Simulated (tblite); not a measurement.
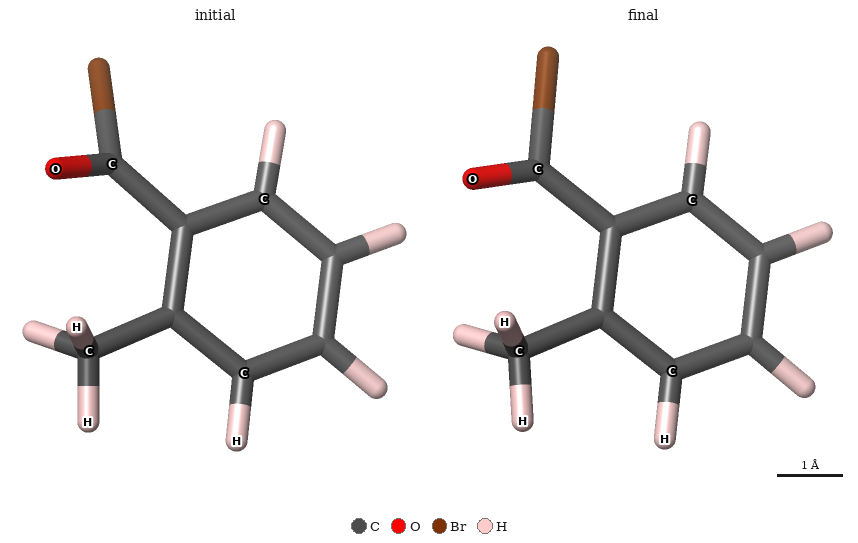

The structure of C₈H₇BrO before (left) and after (right) a relaxation, at one scale.

Style: stick. Shown at a tilt.

These are results of GFN2-xTB geometry optimisation, gas phase in tblite 0.8.0, not measurements. 

Question: What changed between the two?

Answer: After 76 geometry steps the energy has fallen by 0.211 eV. The largest move after the best rigid fit is that of the Br atom, 0.42 Å. By element the largest moves are Br 0.42 Å, O 0.35 Å, H 0.14 Å, C 0.10 Å. Among the contacts that change: Br–C 1.911 → 1.999 Å, C–O 1.222 → 1.185 Å, C–C 1.424 → 1.389 Å, C–C 1.483 → 1.455 Å. Bond angles that change, for instance: C–C–O 123.7° → 129.8°, C–C–Br 120.8° → 114.7°, C–C–C 119.3° → 122.0°.

The GFN2-xTB geometry optimisation behind this (17 atoms in its input) took 0.59 s of wall time on one thread of Arm Neoverse V2, with a peak memory of 0.18 GiB. The host was shared with other jobs.
